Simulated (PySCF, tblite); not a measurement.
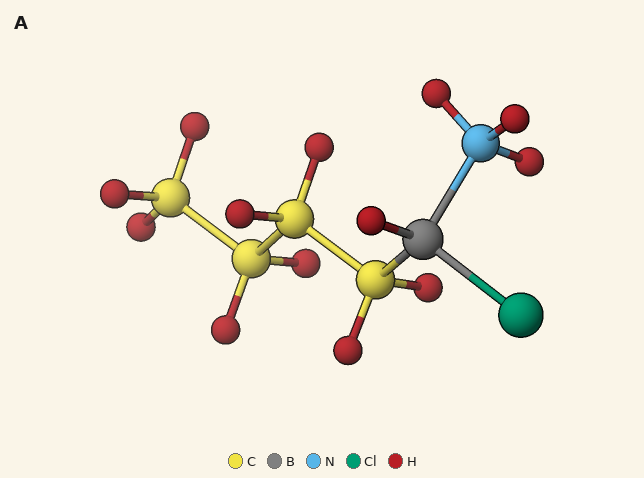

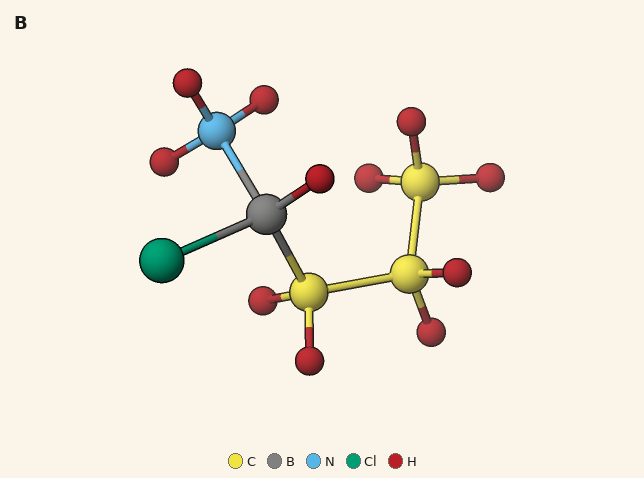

Two related species, optimised with GFN2-xTB; properties computed with PySCF 2.14.0. Both: charge 0, singlet.

What are A and B?

Answer. A is C4H13BClN (CCCC[B@H-]([NH3+])Cl), B is C3H11BClN (CCC[B@@H-]([NH3+])Cl).

Compare them. With PBE0/pcSseg-1: dipole moment (D), HOMO–LUMO gap (eV), HOMO energy (Kohn–Sham orbital) (eV), shielding of N (ppm), Hirshfeld charge of N (e), IAO charge of N (e). With GFN2-xTB: mean N–B length (Å), mean N–H length (Å).

```
                            quantity      A      B
                   dipole moment (D)   5.57   5.55
                  HOMO–LUMO gap (eV)   7.27   7.43
HOMO energy (Kohn–Sham orbital) (eV)  −7.13  −7.15
                shielding of N (ppm)  204.3  197.5
           Hirshfeld charge of N (e)  −0.09  −0.09
                 IAO charge of N (e)  −0.43  −0.43
                 mean N–B length (Å)  1.640  1.639
                 mean N–H length (Å)  1.017  1.017
```

Each is one conformer, and GFN2-xTB frequency runs at these geometries show minima.

The geometry is semi-empirical. Around B such bond lengths and angles can be off by a tenth of an ångström or more and by several degrees, and values that hang on the shape move with them.

Wall time of the runs with 17 to 20 atoms in the input: PBE0/pcSseg-1 NMR shielding in PySCF (2 runs), 29 to 41 s each. They ran on one thread of Arm Neoverse V1. Each time covers all that its run computed. The hosts were shared, so the times are rough.
